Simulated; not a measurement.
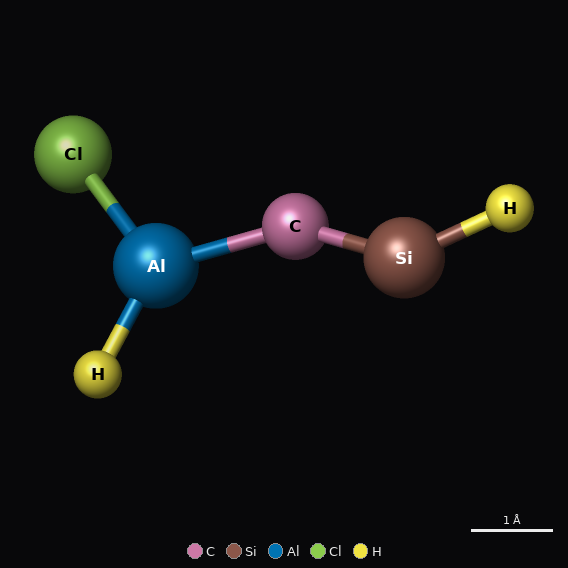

Ball-and-stick drawing of a structure.

The computed structure is the end point of a PBE0-D4/def2-TZVP optimisation. No frequency run is at hand to confirm it as a minimum.

### Give the formula.

CH2AlClSi, 6 atoms: 1 carbon, 2 hydrogen, 1 aluminium, 1 chlorine and 1 silicon.

### What is the point group of this geometry?

Cs.

### How many bonds of each kind are drawn?

1 C–Si, 1 Si–H, 1 Al–Cl, 1 C–Al, 1 Al–H. Sticks follow a distance rule.

The PBE0-D4/def2-TZVP run behind this (6 atoms in its input) needed 23 s (wall time) on 2 threads of Arm Neoverse V2. The host was shared, so the time is rough. The program was a development build.
